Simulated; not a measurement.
Single-point calculation, with input and output: Ge$_{2}$Cl

- system: Ge$_{2}$Cl (Fm-3m, 3 atoms in the cell)
- method: DFT, PBE, plane waves, PAW, no spin polarisation (unnamed code)

The structure was made by swapping elements on the sites of another compound; it need not be a known phase.

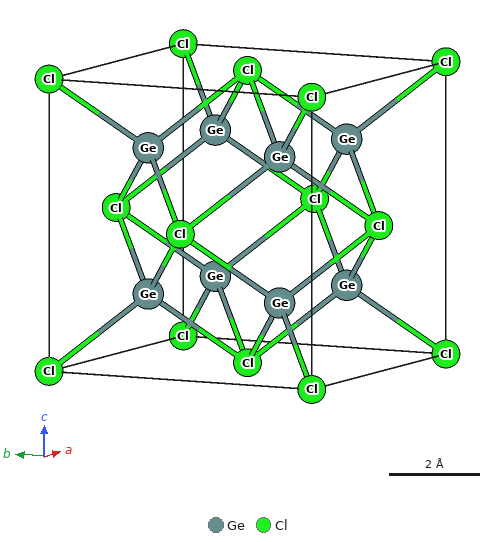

**Figure 1.** The input geometry (ball-and-stick view of the cell 4 times as large as that of the calculation, set on its symmetry axes, seen at an oblique angle).

**The input**
```yaml
crystal:
  lattice:
    - [0.0, 3.3086812674, 3.3086812674]
    - [3.3086812674, 0.0, 3.3086812674]
    - [3.3086812674, 3.3086812674, 0.0]
  atoms:
    - { symbol: Ge, position: [0.25, 0.25, 0.25] }
    - { symbol: Ge, position: [0.75, 0.75, 0.75] }
    - { symbol: Cl, position: [0.0, 0.0, 0.0] }
basis:
  ecutwfc: 420
  ecutrho_ratio: 9
kpoints:
  mp_grid: { grid: [12, 12, 12] }
hamiltonian:
  xc: pbe
  pseudopotentials: { kind: paw, source: jth }
scf:
  occupations: { method: gaussian, width: 0.1 }
output:
  forces: true
  eigenvalues: true
  stress: true
```

Launched with:
```bash
dft run input.yaml --threads 1 --pin off --max-ram 2560MiB --backend cpu --events-out ev --progress --plain --runs-dir out
```

**The program's output**
```
Warning: basis.ecutwfc = 420 eV is below the records' recommended 1080 eV, and the density's cutoff is lower with it unless basis.ecutrho_ratio is high enough to keep the records' density cutoff: compare with a run at a higher cutoff
Warning: basis.ecutrho_ratio = 9 (ecutrho = 3780 eV) is below the records' recommended 4320 eV
Warning: [file] the checks of this Ge dataset prove no rule for summing its radial tables, as where they were carried onto another mesh than they were made on, and Gregory's rule is taken, under which a leading mesh point left out moves its sums only by what lay on the interval it spanned. That does not make them correct, and they differ from Quantum ESPRESSO's on this file; a re-export a fraction of a mesh step off can move them. hamiltonian.pseudopotentials.radial_quadrature: simpson_from_first_knot sums it by `pw.x`'s rule; on a PAW file no value gives `pw.x`'s numbers. What more to know: hamiltonian.pseudopotentials.radial_quadrature, in the input reference
Warning: [file] the checks of this Cl dataset prove no rule for summing its radial tables, as where they were carried onto another mesh than they were made on, and Gregory's rule is taken, under which a leading mesh point left out moves its sums only by what lay on the interval it spanned. That does not make them correct, and they differ from Quantum ESPRESSO's on this file; a re-export a fraction of a mesh step off can move them. hamiltonian.pseudopotentials.radial_quadrature: simpson_from_first_knot sums it by `pw.x`'s rule; on a PAW file no value gives `pw.x`'s numbers. What more to know: hamiltonian.pseudopotentials.radial_quadrature, in the input reference
Engine: dft, x86_64-unknown-linux-gnu
Pseudopotentials: kind: paw
Pseudopotential: Ge, paw, valence charge 14, recommended cutoff 1080 eV (normal), Ge.paw
Pseudopotential: Cl, paw, valence charge 7, recommended cutoff 930 eV (normal), Cl.paw
Functional definition: PBE
  parameter kappa = 0.804
  parameter beta = 0.06672455060314922
  exchange = pbe_x(kappa = kappa, mu = beta*pi^2/3)
  correlation = pbe_c(beta = beta)
Crystal: 3 atoms, lattice volume = 72.443 Å³
Basis set: ecut = 420 eV, 1411 PW (Γ), exchange–correlation on 96×96×96 points (8 copies of the dense FFT grid, shifted against one another)
Bands: 22, of which v1, the nominal top of the filled ones, is band 18 counted from 1 (17 counted from 0)
Symmetry: 48 space group operations
Space group: Fm-3m (ITA 225), of the structure as read, at distance tolerance 4.2e-5 Å
k-points: 72 of 1728
Non-local potential: Ge, projectors of the file, l = 0: 2, l = 1: 2, l = 2: 2
Non-local potential: Cl, projectors of the file, l = 0: 2, l = 1: 2
PAW form: soft (Blöchl's): semilocal exchange-correlation on the pseudo side does not see the compensation charge
PAW one-centre angular grid: Ge, 590 points (default); XC on 64 Gauss nodes
PAW one-centre angular grid: Cl, 110 points (default); XC on 64 Gauss nodes
Initial density: superposition of atomic densities (chi_scale 0.1, normalization cell, long waves kept (reshape's long-wave potential 0.01 eV rms))
Initial wavefunctions: pseudopotential atomic-orbital guess
Functional: x = pbe(κ = 0.804, μ = 0.2195149727645171), c = pbe(β = 0.06672455060314922)
SCF iter   1: F=—  HF=-9665.559344 eV  |F-HF|=—  |Δ(HF+E_count)|=         —  Δρ=8.08e-2  dr2=9.13e0  ethr=3.10e-3  ⟨swp⟩=13.1  Hψ=13122  notcnv=0
preconditioner: auto → LDOS  [metal: Δε(μ)=0.018 eV  Ē_g=7.970 eV  σ=0.100 eV  W_gap=0.10  n_scr=14 (ndim 8)  ℏωp=16.9 eV  f_vac=0.032  D(μ)=1.74/eV (n_scr^D=14)  β→1.0]
SCF iter   2: F=—  HF=-9663.480142 eV  |F-HF|=—  |Δ(HF+E_count)|=    2.08e0  Δρ=1.29e-2  dr2=9.23e-2  ethr=3.10e-3  ⟨swp⟩=4.0  Hψ=4225  notcnv=0  defer=14
SCF iter   3: F=—  HF=-9663.515397 eV  |F-HF|=—  |Δ(HF+E_count)|=   3.53e-2  Δρ=8.56e-3  dr2=4.92e-2  ethr=2.64e-4  ⟨swp⟩=3.2  Hψ=4003  notcnv=0  defer=9
SCF iter   4: F=—  HF=-9663.444275 eV  |F-HF|=—  |Δ(HF+E_count)|=   7.11e-2  Δρ=1.82e-3  dr2=3.70e-3  ethr=1.41e-4  ⟨swp⟩=2.2  Hψ=3165  notcnv=0  defer=9
SCF iter   5: F=—  HF=-9663.444775 eV  |F-HF|=—  |Δ(HF+E_count)|=   5.00e-4  Δρ=3.29e-4  dr2=9.56e-5  ethr=1.06e-5  ⟨swp⟩=3.7  Hψ=3483  notcnv=0  defer=9
SCF iter   6: F=—  HF=-9663.444755 eV  |F-HF|=—  |Δ(HF+E_count)|=   2.00e-5  Δρ=7.27e-5  dr2=7.23e-6  ethr=2.73e-7  ⟨swp⟩=2.2  Hψ=2061  notcnv=0  defer=9
SCF iter   7: F=—  HF=-9663.444755 eV  |F-HF|=—  |Δ(HF+E_count)|=   3.52e-7  Δρ=1.85e-5  dr2=4.57e-7  ethr=2.07e-8  ⟨swp⟩=2.8  Hψ=2858  notcnv=0  defer=9
SCF iter   8: F=-9663.444755 eV  HF=-9663.444755 eV  |F-HF|=6.46e-9  |Δ(HF+E_count)|=   2.95e-9  Δρ=3.54e-6  dr2=9.83e-9  ethr=2.86e-10  ⟨swp⟩=11.5  Hψ=10744  notcnv=0
SCF 1 converged in 8 iterations: F = -9663.444755 eV  dr2 = 9.83e-9
  greatest PAW one-centre occupation: 0.996 electrons in one spin orbital (limit 2), on the Ge atom at site 1 (counted from 0), in its partial waves of l = 2
```

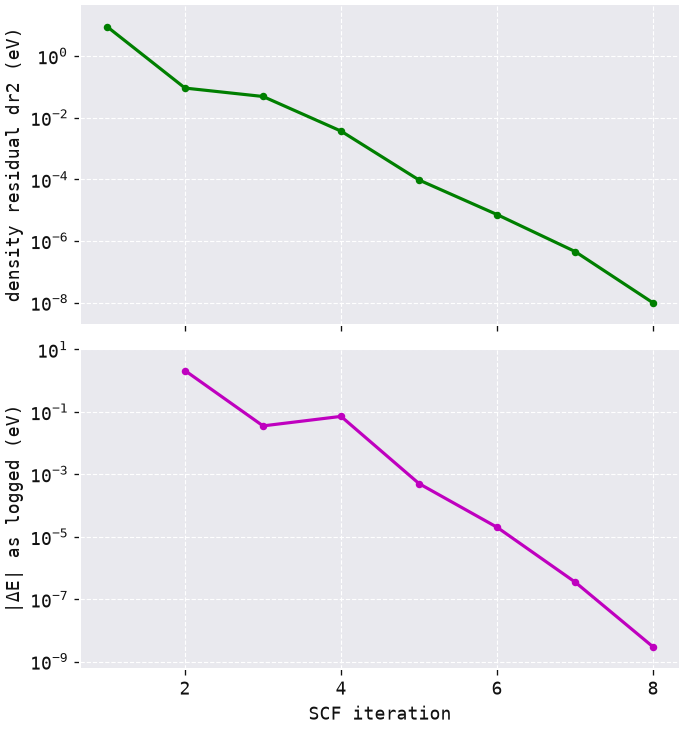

**Figure 2.** Convergence of the self-consistent field: density residual dr2 and size of the energy change against the SCF iteration. The residual falls at every step.

```
SCF converged after 8 iterations
Free energy (F): -9663.444755 eV
Harris-Foulkes:  -9663.444755 eV  (|F-HF|=6.46e-9)
Internal energy: -9663.432820 eV  (E = F + TS)
E sigma→0 (E₀):  -9663.438788 eV
Entropy (-TS):   -0.011935 eV (-3.978 meV/atom)
Fermi energy:    8.246121 eV
--- Per-component energies (eV) ---
  E_band       = -310.061427
  E_kinetic    = 522.927069
  E_local      = -4095.174207  (includes V_loc(G=0)·N_el)
  E_nonlocal   = -402.059946
  E_hartree    = 1254.571941
  E_xc         = -249.249983
  E_vxc        = -286.561267  (∫ρ·V_xc dr)
  E_paw        = -3687.750380  (= ΣΔE_a)
  E_vpaw       = 1441.659114  (= ΣTr[D̂ρ^β])
  E_aug_tail   = 0.000637  (compensation charges beyond the density's cutoff)
  E_ewald      = -3006.697952
  E_smearing   = -0.011935  (= −TS)
  E_closure    = -0.000000  (closes the sum)
  Σ components = -9663.444755   (vs F -9663.444755, Δ=0.00e0)
--- Forces (eV/Å), atoms counted from 1 ---
  atom   1  Ge    -0.00000000    -0.00000000     0.00000000
  atom   2  Ge    -0.00000000    -0.00000000     0.00000000
  atom   3  Cl    -0.00000000    -0.00000000    -0.00000000
  max |Σ_I F_I| component: 5.55e-17 eV/Å
--- Stress (GPa, compression-positive) ---
        0.182904       0.000000       0.000000
        0.000000       0.182904      -0.000000
       -0.000000      -0.000000       0.182904
  P = ⅓ Tr σ = 0.1829 GPa (1.829 kbar)
--- Band table (eV; the first three rows and the last of 72) ---
  k-point 0: bands = ["-16.8703", "-16.8703", "-16.8543", "-16.8543", "-16.8543", "-16.8332", "-16.8332", "-16.8332", "-16.8179", "-16.8179", "-8.6818", "-0.4338", "2.8227", "3.2481", "3.2481", "3.2481", "7.1759", "7.1759", "7.1759", "11.6932", "11.6932", "11.6932"]
  k-point 1: bands = ["-16.8693", "-16.8693", "-16.8542", "-16.8540", "-16.8540", "-16.8335", "-16.8335", "-16.8335", "-16.8191", "-16.8191", "-8.6655", "-0.4871", "2.6394", "3.2174", "3.2174", "3.3258", "7.2518", "7.2518", "7.4745", "11.4557", "11.4557", "11.5128"]
  k-point 2: bands = ["-16.8666", "-16.8666", "-16.8534", "-16.8528", "-16.8528", "-16.8345", "-16.8343", "-16.8343", "-16.8217", "-16.8217", "-8.6202", "-0.6180", "2.1227", "3.1388", "3.1388", "3.6683", "7.4507", "7.4507", "8.1502", "11.0312", "11.0312", "11.1482"]
  k-point 71: bands = ["-16.8583", "-16.8583", "-16.8528", "-16.8488", "-16.8423", "-16.8423", "-16.8373", "-16.8367", "-16.8301", "-16.8301", "-8.3358", "-0.5152", "-0.5152", "2.1209", "4.5831", "4.5831", "6.9503", "7.7048", "10.1062", "10.1062", "12.1454", "12.8245"]
```

**Summary**

| quantity | value |
| --- | --- |
| outcome | converged |
| space group (tolerance 0.01 Å) | Fm-3m (225) |
| electrons treated | 35 |
| free energy | −9663.4448 eV |
| Fermi energy | 8.246 eV |
| gap on the k-point mesh | none (metallic) |
| pressure | 0.18 GPa |
| largest force (length of the vector) | under 0.001 eV/Å |
| hardware | 1 thread of Intel Xeon @ 2.50GHz (Skylake/Cascade Lake), 128 GiB of memory available, shared host |
| wall time | 7.8 s |
| peak memory | 0.5 GiB |

**Notes**

Settings chosen away from the usual ones: hamiltonian.pseudopotentials set to {"kind": "paw", "source": "jth"}; basis.ecutrho_ratio set to 9. These settings are looser than, or depart from, a standard set-up, so the numbers are not reference values for this system. Notes on the run: the cutoff is below the recommended one. The cell holds an odd number of electrons but the run has no spin polarisation, so it comes out as a metal.
